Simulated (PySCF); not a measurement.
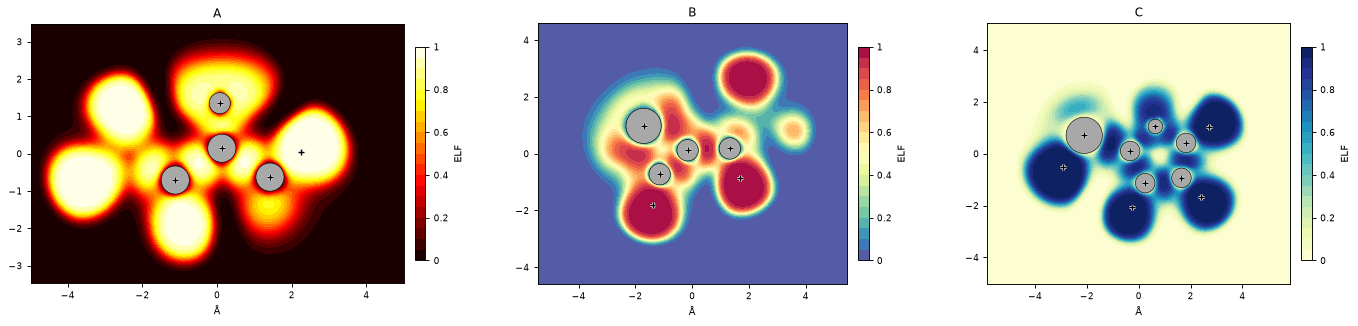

The electron localisation function of 3 systems, each on a plane through atoms (crosses mark nuclei in the plane; grey discs cover the cores).

Level of theory: PySCF, PBE0/pcSseg-1, SCF density, gas phase, non-relativistic.

System 1: C₅H₁₀OS (SMILES CS[C@H](C)C(C)=O), the plane of atoms C6, C5 and O7. Geometry: GFN2-xTB.

```tsv
atom	x (Å)	y (Å)	z (Å)
C	2.0763	-0.3818	0.8247
S	0.6843	-1.4850	0.4655
C	-0.3642	-0.4275	-0.6289
C	0.3946	0.1027	-1.8292
C	-0.8532	0.6394	0.3239
C	-2.0877	0.2715	1.1005
O	-0.2518	1.6753	0.4815
H	2.5688	-0.7873	1.7025
H	2.7632	-0.3698	-0.0166
H	1.6999	0.6156	1.0359
H	-1.1719	-1.0987	-0.9235
H	-0.3056	0.5521	-2.5312
H	0.9274	-0.7021	-2.3305
H	1.1019	0.8682	-1.5188
H	-1.9955	-0.7357	1.4993
H	-2.9434	0.2947	0.4272
H	-2.2501	0.9805	1.9078
```

System 2: C₄H₈OSi₂, the plane of atoms C4, C5 and H14. Geometry: GFN2-xTB.

```xyz
15

Si    2.7211    0.3076   -0.5447
Si    1.1744   -0.8528    0.7245
C    -0.5601   -0.2851    0.2995
C    -1.5460    0.3571    0.9981
C    -2.6231    0.5505    0.1045
C    -2.2193    0.0151   -1.0798
O    -0.9806   -0.4862   -0.9751
H     2.5581    0.0796   -1.9831
H     4.0935   -0.0847   -0.2103
H     2.6409    1.7581   -0.3410
H     1.2140   -2.3063    0.5040
H     1.2942   -0.6463    2.1741
H    -1.5012    0.6487    2.0278
H    -3.5633    1.0202    0.3110
H    -2.7070   -0.0676   -2.0315
```

System 3: C₄H₈P (SMILES CCC1=C[PH2+]1) (charge +1), the plane of atoms C3, C2 and H10. Geometry: GFN2-xTB, normal-mode sample at 300 K.

```xyz
13

C    -1.8875   -0.3536    0.3261
C    -0.9007    0.2660   -0.6809
C     0.5290    0.2995   -0.2697
C     1.5386    1.1053   -0.1599
P     1.9273   -0.5526    0.4054
H    -1.8466   -1.6097    0.1951
H    -2.9819   -0.0188   -0.1373
H    -1.8115    0.0371    1.3874
H    -0.9157   -0.4051   -1.6245
H    -1.1487    1.2666   -1.0388
H     1.9365    2.1017   -0.5436
H     2.7470   -1.2613   -0.4837
H     1.8546   -1.0189    1.7685
```

Question: Which map belongs to which system?

Answer: Panel A is system 1, C₅H₁₀OS: the plane holds C, O and H. C–O (1.21 Å): the ELF peaks at about 0.85 between the atoms: a short, multiple covalent bond. Panel B is system 3, C₄H₈P: the plane holds C, P and H. C–C (1.30 Å): the ELF peaks at about 0.90 between the atoms (a multiple bond). Panel C is system 2, C₄H₈OSi₂: the plane holds Si, C, O and H. C–O (1.34 Å): the ELF peaks at about 0.90 between the atoms; a polar covalent bond.

Timing: 3 timed runs behind this (PBE0/pcSseg-1 NMR shielding; inputs of 13 to 17 atoms) took 30 to 53 s of wall time each, on one thread of Arm Neoverse N1. The hosts were shared, so the times are rough.
